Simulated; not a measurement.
**Run report: C₃H₅ (charge +1), molecular dynamics (part 2 of 4)**

C₃H₅, charge +1; UKS r2SCAN-D4/STO-3G. It belongs to a series of runs on one base structure; here: dynamics from the start.

Geometry of the input (Å):
```
C  -0.4388  0.9414  -0.6506
C  0.3028  0.2851  0.3510
C  0.2486  -1.1201  0.4308
H  -1.0640  0.3715  -1.3754
H  -0.4208  2.0514  -0.7470
H  0.9180  0.8636  1.0627
H  -0.3677  -1.7172  -0.2797
H  0.8219  -1.6757  1.2082
```

Output, continued:
```
md step   134: t =    33.50 fs  T =    26.4 K  F+E_penalty+E_count = -3143.01060327 eV  E_kin = 0.027299 eV  (25 SCF iters)
md step   135: t =    33.75 fs  T =    24.6 K  F+E_penalty+E_count = -3143.00925044 eV  E_kin = 0.025447 eV  (25 SCF iters)
md step   136: t =    34.00 fs  T =    20.4 K  F+E_penalty+E_count = -3143.00841001 eV  E_kin = 0.021144 eV  (25 SCF iters)
md step   137: t =    34.25 fs  T =    21.9 K  F+E_penalty+E_count = -3143.00813444 eV  E_kin = 0.022642 eV  (27 SCF iters)
md step   138: t =    34.50 fs  T =    23.9 K  F+E_penalty+E_count = -3143.00843957 eV  E_kin = 0.024749 eV  (27 SCF iters)
md step   139: t =    34.75 fs  T =    27.1 K  F+E_penalty+E_count = -3143.00912423 eV  E_kin = 0.028007 eV  (26 SCF iters)
md step   140: t =    35.00 fs  T =    29.5 K  F+E_penalty+E_count = -3143.00977042 eV  E_kin = 0.030459 eV  (25 SCF iters)
md step   141: t =    35.25 fs  T =    31.2 K  F+E_penalty+E_count = -3143.01055950 eV  E_kin = 0.032271 eV  (27 SCF iters)
md step   142: t =    35.50 fs  T =    29.6 K  F+E_penalty+E_count = -3143.01137902 eV  E_kin = 0.030659 eV  (27 SCF iters)
md step   143: t =    35.75 fs  T =    26.3 K  F+E_penalty+E_count = -3143.01205618 eV  E_kin = 0.027240 eV  (27 SCF iters)
md step   144: t =    36.00 fs  T =    29.0 K  F+E_penalty+E_count = -3143.01262030 eV  E_kin = 0.029938 eV  (27 SCF iters)
md step   145: t =    36.25 fs  T =    29.4 K  F+E_penalty+E_count = -3143.01280692 eV  E_kin = 0.030424 eV  (27 SCF iters)
md step   146: t =    36.50 fs  T =    27.9 K  F+E_penalty+E_count = -3143.01262678 eV  E_kin = 0.028870 eV  (26 SCF iters)
md step   147: t =    36.75 fs  T =    24.7 K  F+E_penalty+E_count = -3143.01229497 eV  E_kin = 0.025556 eV  (26 SCF iters)
md step   148: t =    37.00 fs  T =    25.8 K  F+E_penalty+E_count = -3143.01177229 eV  E_kin = 0.026694 eV  (27 SCF iters)
md step   149: t =    37.25 fs  T =    24.4 K  F+E_penalty+E_count = -3143.01111186 eV  E_kin = 0.025186 eV  (26 SCF iters)
md step   150: t =    37.50 fs  T =    23.6 K  F+E_penalty+E_count = -3143.01066469 eV  E_kin = 0.024379 eV  (26 SCF iters)
md step   151: t =    37.75 fs  T =    25.5 K  F+E_penalty+E_count = -3143.01047411 eV  E_kin = 0.026320 eV  (26 SCF iters)
md step   152: t =    38.00 fs  T =    24.3 K  F+E_penalty+E_count = -3143.01061127 eV  E_kin = 0.025083 eV  (27 SCF iters)
md step   153: t =    38.25 fs  T =    24.3 K  F+E_penalty+E_count = -3143.01095429 eV  E_kin = 0.025099 eV  (25 SCF iters)
md step   154: t =    38.50 fs  T =    27.7 K  F+E_penalty+E_count = -3143.01153631 eV  E_kin = 0.028688 eV  (25 SCF iters)
md step   155: t =    38.75 fs  T =    29.4 K  F+E_penalty+E_count = -3143.01257546 eV  E_kin = 0.030447 eV  (25 SCF iters)
md step   156: t =    39.00 fs  T =    30.9 K  F+E_penalty+E_count = -3143.01363853 eV  E_kin = 0.031908 eV  (25 SCF iters)
md step   157: t =    39.25 fs  T =    32.5 K  F+E_penalty+E_count = -3143.01455932 eV  E_kin = 0.033639 eV  (25 SCF iters)
md step   158: t =    39.50 fs  T =    31.9 K  F+E_penalty+E_count = -3143.01554705 eV  E_kin = 0.032966 eV  (25 SCF iters)
md step   159: t =    39.75 fs  T =    33.6 K  F+E_penalty+E_count = -3143.01682902 eV  E_kin = 0.034768 eV  (25 SCF iters)
md step   160: t =    40.00 fs  T =    34.5 K  F+E_penalty+E_count = -3143.01837899 eV  E_kin = 0.035695 eV  (35 SCF iters)
md step   161: t =    40.25 fs  T =    35.5 K  F+E_penalty+E_count = -3143.01993352 eV  E_kin = 0.036701 eV  (26 SCF iters)
md step   162: t =    40.50 fs  T =    34.7 K  F+E_penalty+E_count = -3143.02169834 eV  E_kin = 0.035883 eV  (27 SCF iters)
md step   163: t =    40.75 fs  T =    38.3 K  F+E_penalty+E_count = -3143.02361764 eV  E_kin = 0.039623 eV  (27 SCF iters)
md step   164: t =    41.00 fs  T =    42.4 K  F+E_penalty+E_count = -3143.02543238 eV  E_kin = 0.043806 eV  (27 SCF iters)
md step   165: t =    41.25 fs  T =    44.5 K  F+E_penalty+E_count = -3143.02708496 eV  E_kin = 0.046013 eV  (27 SCF iters)
md step   166: t =    41.50 fs  T =    41.9 K  F+E_penalty+E_count = -3143.02830815 eV  E_kin = 0.043278 eV  (27 SCF iters)
md step   167: t =    41.75 fs  T =    39.4 K  F+E_penalty+E_count = -3143.02882009 eV  E_kin = 0.040779 eV  (25 SCF iters)
md step   168: t =    42.00 fs  T =    38.9 K  F+E_penalty+E_count = -3143.02858357 eV  E_kin = 0.040269 eV  (25 SCF iters)
md step   169: t =    42.25 fs  T =    40.4 K  F+E_penalty+E_count = -3143.02773057 eV  E_kin = 0.041785 eV  (27 SCF iters)
md step   170: t =    42.50 fs  T =    42.5 K  F+E_penalty+E_count = -3143.02614855 eV  E_kin = 0.043940 eV  (27 SCF iters)
md step   171: t =    42.75 fs  T =    41.6 K  F+E_penalty+E_count = -3143.02400398 eV  E_kin = 0.043025 eV  (27 SCF iters)
md step   172: t =    43.00 fs  T =    39.8 K  F+E_penalty+E_count = -3143.02184632 eV  E_kin = 0.041151 eV  (27 SCF iters)
md step   173: t =    43.25 fs  T =    38.0 K  F+E_penalty+E_count = -3143.01998248 eV  E_kin = 0.039263 eV  (27 SCF iters)
md step   174: t =    43.50 fs  T =    37.1 K  F+E_penalty+E_count = -3143.01839721 eV  E_kin = 0.038356 eV  (27 SCF iters)
md step   175: t =    43.75 fs  T =    37.4 K  F+E_penalty+E_count = -3143.01738190 eV  E_kin = 0.038698 eV  (27 SCF iters)
md step   176: t =    44.00 fs  T =    37.4 K  F+E_penalty+E_count = -3143.01716255 eV  E_kin = 0.038688 eV  (27 SCF iters)
md step   177: t =    44.25 fs  T =    36.6 K  F+E_penalty+E_count = -3143.01763532 eV  E_kin = 0.037874 eV  (27 SCF iters)
md step   178: t =    44.50 fs  T =    39.4 K  F+E_penalty+E_count = -3143.01855127 eV  E_kin = 0.040729 eV  (27 SCF iters)
md step   179: t =    44.75 fs  T =    39.0 K  F+E_penalty+E_count = -3143.01968469 eV  E_kin = 0.040355 eV  (27 SCF iters)
md step   180: t =    45.00 fs  T =    45.2 K  F+E_penalty+E_count = -3143.02107360 eV  E_kin = 0.046768 eV  (27 SCF iters)
md step   181: t =    45.25 fs  T =    44.7 K  F+E_penalty+E_count = -3143.02285297 eV  E_kin = 0.046264 eV  (25 SCF iters)
md step   182: t =    45.50 fs  T =    49.3 K  F+E_penalty+E_count = -3143.02472708 eV  E_kin = 0.051008 eV  (25 SCF iters)
md step   183: t =    45.75 fs  T =    55.8 K  F+E_penalty+E_count = -3143.02626926 eV  E_kin = 0.057662 eV  (25 SCF iters)
md step   184: t =    46.00 fs  T =    61.1 K  F+E_penalty+E_count = -3143.02737683 eV  E_kin = 0.063144 eV  (24 SCF iters)
md step   185: t =    46.25 fs  T =    63.1 K  F+E_penalty+E_count = -3143.02812110 eV  E_kin = 0.065220 eV  (26 SCF iters)
md step   186: t =    46.50 fs  T =    57.5 K  F+E_penalty+E_count = -3143.02847752 eV  E_kin = 0.059481 eV  (27 SCF iters)
md step   187: t =    46.75 fs  T =    58.9 K  F+E_penalty+E_count = -3143.02835494 eV  E_kin = 0.060857 eV  (35 SCF iters)
md step   188: t =    47.00 fs  T =    57.4 K  F+E_penalty+E_count = -3143.02776833 eV  E_kin = 0.059347 eV  (27 SCF iters)
md step   189: t =    47.25 fs  T =    58.4 K  F+E_penalty+E_count = -3143.02689691 eV  E_kin = 0.060342 eV  (27 SCF iters)
md step   190: t =    47.50 fs  T =    57.7 K  F+E_penalty+E_count = -3143.02600927 eV  E_kin = 0.059661 eV  (27 SCF iters)
md step   191: t =    47.75 fs  T =    57.0 K  F+E_penalty+E_count = -3143.02526632 eV  E_kin = 0.058964 eV  (27 SCF iters)
md step   192: t =    48.00 fs  T =    56.3 K  F+E_penalty+E_count = -3143.02483344 eV  E_kin = 0.058195 eV  (24 SCF iters)
md step   193: t =    48.25 fs  T =    56.9 K  F+E_penalty+E_count = -3143.02440826 eV  E_kin = 0.058887 eV  (27 SCF iters)
md step   194: t =    48.50 fs  T =    51.2 K  F+E_penalty+E_count = -3143.02394438 eV  E_kin = 0.052980 eV  (24 SCF iters)
md step   195: t =    48.75 fs  T =    49.8 K  F+E_penalty+E_count = -3143.02376182 eV  E_kin = 0.051493 eV  (27 SCF iters)
md step   196: t =    49.00 fs  T =    52.7 K  F+E_penalty+E_count = -3143.02388681 eV  E_kin = 0.054498 eV  (27 SCF iters)
md step   197: t =    49.25 fs  T =    52.4 K  F+E_penalty+E_count = -3143.02412542 eV  E_kin = 0.054224 eV  (27 SCF iters)
md step   198: t =    49.50 fs  T =    49.3 K  F+E_penalty+E_count = -3143.02425749 eV  E_kin = 0.050935 eV  (27 SCF iters)
md step   199: t =    49.75 fs  T =    44.0 K  F+E_penalty+E_count = -3143.02438172 eV  E_kin = 0.045501 eV  (27 SCF iters)
md step   200: t =    50.00 fs  T =    45.5 K  F+E_penalty+E_count = -3143.02468820 eV  E_kin = 0.047061 eV  (27 SCF iters)
md step   201: t =    50.25 fs  T =    43.2 K  F+E_penalty+E_count = -3143.02499907 eV  E_kin = 0.044633 eV  (26 SCF iters)
md step   202: t =    50.50 fs  T =    46.2 K  F+E_penalty+E_count = -3143.02502628 eV  E_kin = 0.047787 eV  (28 SCF iters)
md step   203: t =    50.75 fs  T =    46.4 K  F+E_penalty+E_count = -3143.02485480 eV  E_kin = 0.047961 eV  (25 SCF iters)
md step   204: t =    51.00 fs  T =    43.2 K  F+E_penalty+E_count = -3143.02451301 eV  E_kin = 0.044643 eV  (27 SCF iters)
md step   205: t =    51.25 fs  T =    45.8 K  F+E_penalty+E_count = -3143.02420124 eV  E_kin = 0.047330 eV  (28 SCF iters)
md step   206: t =    51.50 fs  T =    42.7 K  F+E_penalty+E_count = -3143.02393793 eV  E_kin = 0.044109 eV  (27 SCF iters)
md step   207: t =    51.75 fs  T =    42.3 K  F+E_penalty+E_count = -3143.02343006 eV  E_kin = 0.043783 eV  (27 SCF iters)
md step   208: t =    52.00 fs  T =    41.7 K  F+E_penalty+E_count = -3143.02259039 eV  E_kin = 0.043087 eV  (27 SCF iters)
md step   209: t =    52.25 fs  T =    41.1 K  F+E_penalty+E_count = -3143.02159883 eV  E_kin = 0.042476 eV  (27 SCF iters)
md step   210: t =    52.50 fs  T =    46.2 K  F+E_penalty+E_count = -3143.02050179 eV  E_kin = 0.047745 eV  (27 SCF iters)
md step   211: t =    52.75 fs  T =    47.4 K  F+E_penalty+E_count = -3143.01919879 eV  E_kin = 0.049049 eV  (27 SCF iters)
md step   212: t =    53.00 fs  T =    45.5 K  F+E_penalty+E_count = -3143.01780236 eV  E_kin = 0.047039 eV  (27 SCF iters)
md step   213: t =    53.25 fs  T =    43.8 K  F+E_penalty+E_count = -3143.01647561 eV  E_kin = 0.045338 eV  (27 SCF iters)
md step   214: t =    53.50 fs  T =    43.0 K  F+E_penalty+E_count = -3143.01531037 eV  E_kin = 0.044493 eV  (36 SCF iters)
md step   215: t =    53.75 fs  T =    46.1 K  F+E_penalty+E_count = -3143.01433338 eV  E_kin = 0.047641 eV  (27 SCF iters)
md step   216: t =    54.00 fs  T =    42.3 K  F+E_penalty+E_count = -3143.01352621 eV  E_kin = 0.043735 eV  (28 SCF iters)
md step   217: t =    54.25 fs  T =    37.0 K  F+E_penalty+E_count = -3143.01293524 eV  E_kin = 0.038303 eV  (28 SCF iters)
md step   218: t =    54.50 fs  T =    36.8 K  F+E_penalty+E_count = -3143.01251454 eV  E_kin = 0.038019 eV  (28 SCF iters)
md step   219: t =    54.75 fs  T =    37.8 K  F+E_penalty+E_count = -3143.01228220 eV  E_kin = 0.039097 eV  (28 SCF iters)
md step   220: t =    55.00 fs  T =    41.7 K  F+E_penalty+E_count = -3143.01255304 eV  E_kin = 0.043166 eV  (28 SCF iters)
md step   221: t =    55.25 fs  T =    39.4 K  F+E_penalty+E_count = -3143.01334333 eV  E_kin = 0.040751 eV  (28 SCF iters)
md step   222: t =    55.50 fs  T =    41.9 K  F+E_penalty+E_count = -3143.01445538 eV  E_kin = 0.043298 eV  (28 SCF iters)
md step   223: t =    55.75 fs  T =    46.9 K  F+E_penalty+E_count = -3143.01574168 eV  E_kin = 0.048449 eV  (28 SCF iters)
md step   224: t =    56.00 fs  T =    42.7 K  F+E_penalty+E_count = -3143.01708169 eV  E_kin = 0.044165 eV  (28 SCF iters)
md step   225: t =    56.25 fs  T =    46.7 K  F+E_penalty+E_count = -3143.01841978 eV  E_kin = 0.048257 eV  (28 SCF iters)
md step   226: t =    56.50 fs  T =    50.3 K  F+E_penalty+E_count = -3143.01976391 eV  E_kin = 0.051965 eV  (28 SCF iters)
md step   227: t =    56.75 fs  T =    48.7 K  F+E_penalty+E_count = -3143.02114788 eV  E_kin = 0.050374 eV  (27 SCF iters)
md step   228: t =    57.00 fs  T =    49.3 K  F+E_penalty+E_count = -3143.02231644 eV  E_kin = 0.050944 eV  (28 SCF iters)
md step   229: t =    57.25 fs  T =    50.7 K  F+E_penalty+E_count = -3143.02321568 eV  E_kin = 0.052474 eV  (27 SCF iters)
md step   230: t =    57.50 fs  T =    45.6 K  F+E_penalty+E_count = -3143.02391866 eV  E_kin = 0.047194 eV  (26 SCF iters)
md step   231: t =    57.75 fs  T =    43.3 K  F+E_penalty+E_count = -3143.02444329 eV  E_kin = 0.044743 eV  (27 SCF iters)
md step   232: t =    58.00 fs  T =    43.1 K  F+E_penalty+E_count = -3143.02482371 eV  E_kin = 0.044555 eV  (25 SCF iters)
md step   233: t =    58.25 fs  T =    44.2 K  F+E_penalty+E_count = -3143.02512296 eV  E_kin = 0.045716 eV  (26 SCF iters)
md step   234: t =    58.50 fs  T =    47.8 K  F+E_penalty+E_count = -3143.02543975 eV  E_kin = 0.049447 eV  (26 SCF iters)
md step   235: t =    58.75 fs  T =    44.6 K  F+E_penalty+E_count = -3143.02559626 eV  E_kin = 0.046072 eV  (26 SCF iters)
md step   236: t =    59.00 fs  T =    49.5 K  F+E_penalty+E_count = -3143.02539696 eV  E_kin = 0.051222 eV  (26 SCF iters)
md step   237: t =    59.25 fs  T =    48.2 K  F+E_penalty+E_count = -3143.02524810 eV  E_kin = 0.049813 eV  (26 SCF iters)
md step   238: t =    59.50 fs  T =    42.1 K  F+E_penalty+E_count = -3143.02545413 eV  E_kin = 0.043567 eV  (27 SCF iters)
md step   239: t =    59.75 fs  T =    41.8 K  F+E_penalty+E_count = -3143.02585381 eV  E_kin = 0.043256 eV  (26 SCF iters)
md step   240: t =    60.00 fs  T =    37.4 K  F+E_penalty+E_count = -3143.02635149 eV  E_kin = 0.038701 eV  (27 SCF iters)
md step   241: t =    60.25 fs  T =    42.3 K  F+E_penalty+E_count = -3143.02687436 eV  E_kin = 0.043704 eV  (35 SCF iters)
md step   242: t =    60.50 fs  T =    42.5 K  F+E_penalty+E_count = -3143.02761650 eV  E_kin = 0.043956 eV  (27 SCF iters)
md step   243: t =    60.75 fs  T =    37.1 K  F+E_penalty+E_count = -3143.02842850 eV  E_kin = 0.038398 eV  (27 SCF iters)
md step   244: t =    61.00 fs  T =    41.1 K  F+E_penalty+E_count = -3143.02898154 eV  E_kin = 0.042544 eV  (27 SCF iters)
md step   245: t =    61.25 fs  T =    40.1 K  F+E_penalty+E_count = -3143.02923581 eV  E_kin = 0.041495 eV  (27 SCF iters)
md step   246: t =    61.50 fs  T =    38.1 K  F+E_penalty+E_count = -3143.02916622 eV  E_kin = 0.039430 eV  (27 SCF iters)
md step   247: t =    61.75 fs  T =    35.6 K  F+E_penalty+E_count = -3143.02859883 eV  E_kin = 0.036811 eV  (27 SCF iters)
md step   248: t =    62.00 fs  T =    37.7 K  F+E_penalty+E_count = -3143.02740577 eV  E_kin = 0.038955 eV  (26 SCF iters)
md step   249: t =    62.25 fs  T =    36.1 K  F+E_penalty+E_count = -3143.02575028 eV  E_kin = 0.037283 eV  (24 SCF iters)
these checks for a lower state are left out or cut short: starts, cluster_reference, orbital_swaps, neighbouring_geometries, increment
297 factors; integrals over basis functions are off by at most 1.1e-5 eV
mean field -3143.00487312 eV, -115.5032986821 hartree, gradient 1.5e-5 eV, S^2 0.000000; 0 other end points of the search recorded, 0 dependent functions left out
the calculation of the forces begins
reference -3143.00487887 eV, -115.5032988932 hartree; 11, 11 occupied and 9, 9 virtual orbitals, 297 factors
297 factors; integrals over basis functions are off by at most 1.1e-5 eV
mean field -3143.00487312 eV, -115.5032986821 hartree, gradient 1.5e-5 eV, S^2 0.000000; 2 other end points of the search recorded, 0 dependent functions left out
the calculation of the forces begins
reference -3143.00487887 eV, -115.5032988932 hartree; 11, 11 occupied and 9, 9 virtual orbitals, 297 factors
md step   250: t =    62.50 fs  T =    39.8 K  F+E_penalty+E_count = -3143.02367097 eV  E_kin = 0.041108 eV  (35 SCF iters)
```

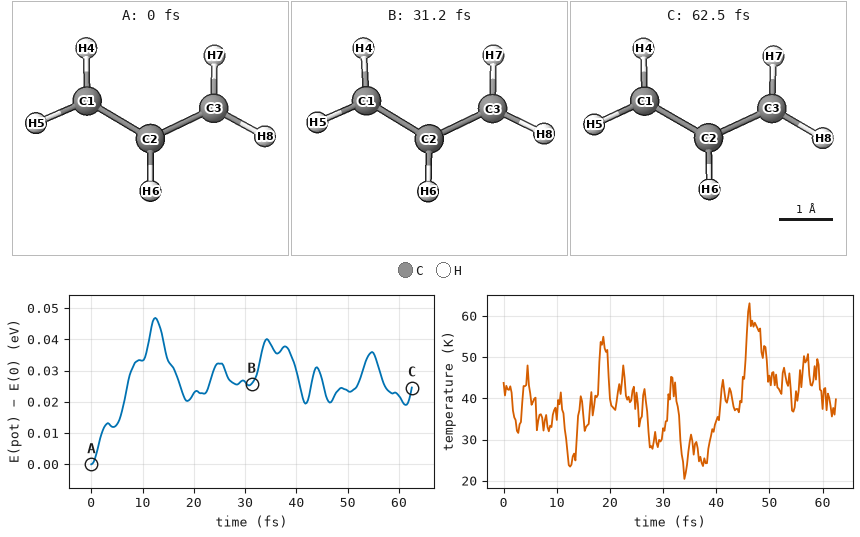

**Figure 1.** Frames of the molecular dynamics (ball-and-stick, seen at a tilt) above the curves, on which the letters mark them. The trajectory kept here has 251 frames over 62.5 fs. The temperature starts at 44 K, ranges from 20 to 63 K and averages 41 K over the second half. The potential energy ends 0.025 eV above its first value. After an unweighted best fit of the last frame on the first, the root-mean-square displacement is 0.02 Å.

```
Total energy: -3143.02367671 eV, -115.5039897011 hartree
Atom 0 at    -0.435019     0.910107    -0.594245 Å, force     0.352062     0.073319     0.241686 eV/Å
Atom 1 at     0.301113     0.181771     0.363381 Å, force     0.094720     0.479440    -0.245019 eV/Å
Atom 2 at     0.212720    -1.208217     0.425017 Å, force    -0.448339    -0.867116     0.300580 eV/Å
Atom 3 at    -1.104299     0.392732    -1.308167 Å, force    -0.220206    -0.064016    -0.222577 eV/Å
Atom 4 at    -0.340350     2.022807    -0.653040 Å, force    -0.113836    -0.145124    -0.020247 eV/Å
Atom 5 at     0.971505     0.697078     1.054556 Å, force     0.240807     0.371989     0.314071 eV/Å
Atom 6 at    -0.461909    -1.775114    -0.256593 Å, force     0.079132    -0.031803    -0.068903 eV/Å
Atom 7 at     0.750858    -1.797035     1.213441 Å, force     0.015659     0.183313    -0.299592 eV/Å
Dipole moment:    -0.080456    -0.052639    -0.085300 e Å
```

Trajectory as extended XYZ (Å, eV, eV/Å), 53 of the 251 frames kept, from step=0 to step=250:
```
8
Properties=species:S:1:pos:R:3:forces:R:3 step=0 time_fs=0.0 energy=-3143.04825 temperature=43.8
C    -0.4388    0.9414   -0.6506    0.0031  -0.0026   0.0037
C     0.3028    0.2851    0.3510   -0.0010  -0.0011  -0.0015
C     0.2486   -1.1201    0.4308   -0.0001   0.0056  -0.0001
H    -1.0640    0.3715   -1.3754   -0.0010  -0.0010  -0.0015
H    -0.4208    2.0514   -0.7470   -0.0008   0.0013   0.0002
H     0.9180    0.8636    1.0627    0.0006  -0.0001  -0.0004
H    -0.3677   -1.7172   -0.2796   -0.0008  -0.0013  -0.0016
H     0.8219   -1.6757    1.2082    0.0000  -0.0008   0.0011
8
Properties=species:S:1:pos:R:3:forces:R:3 step=5 time_fs=1.2 energy=-3143.04335 temperature=42.9
C    -0.4359    0.9430   -0.6509   -0.1879   0.0583  -0.1852
C     0.3006    0.2848    0.3520    0.3562   0.2592   0.2272
C     0.2459   -1.1190    0.4319    0.0673  -0.2596   0.0705
H    -1.0658    0.3738   -1.3801    0.1014   0.0869   0.1447
H    -0.4172    2.0563   -0.7515    0.0296  -0.1428   0.0219
H     0.9414    0.8672    1.0541   -0.2866  -0.2194  -0.2106
H    -0.3726   -1.7228   -0.2734   -0.0056   0.0787   0.0198
H     0.8268   -1.6849    1.2025   -0.0744   0.1386  -0.0883
8
Properties=species:S:1:pos:R:3:forces:R:3 step=10 time_fs=2.5 energy=-3143.03644 temperature=32.1
C    -0.4335    0.9448   -0.6522   -0.1679   0.1342  -0.1617
C     0.2995    0.2852    0.3534    0.5094   0.3499   0.2713
C     0.2434   -1.1188    0.4340    0.0349  -0.4007  -0.0033
H    -1.0666    0.3779   -1.3806    0.0904   0.0882   0.1559
H    -0.4047    2.0600   -0.7566    0.0245  -0.2362   0.0223
H     0.9590    0.8695    1.0454   -0.4490  -0.3337  -0.2993
H    -0.3776   -1.7311   -0.2679    0.0428   0.2070   0.1007
H     0.8319   -1.6897    1.1965   -0.0851   0.1913  -0.0859
```

Timing: the r2SCAN-D4/STO-3G dynamics run behind this (8 atoms in its input) needed 8.4 min of wall time on one thread of Arm Neoverse V1, with a peak memory of 0.13 GiB. Launch command: `dft run input.yaml --threads 1 --pin off --max-ram 2048MiB --backend cpu --events-out ev --progress --plain --runs-dir out`. The host was shared, so the time is rough. The program was a development build.
